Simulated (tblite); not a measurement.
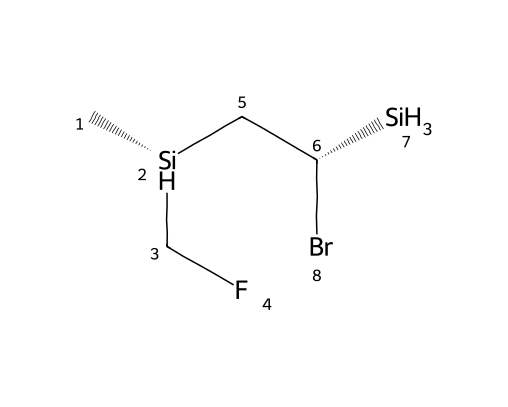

Skeletal drawing with numbered atoms; wedges and dashes mark any stereocentres. The configuration is that of a computed structure (GFN2-xTB).

What are the Cahn–Ingold–Prelog descriptors?

Answer. Si2: R; C6: R.

Write the isomeric SMILES.

Answer. C[Si@@H](CF)C[C@H]([SiH3])Br

The GFN2-xTB harmonic vibrations run behind this (20 atoms in its input) took 1.8 s of wall time on one thread of Arm Neoverse N1, with a peak memory of 0.18 GiB. The host was shared with other jobs.
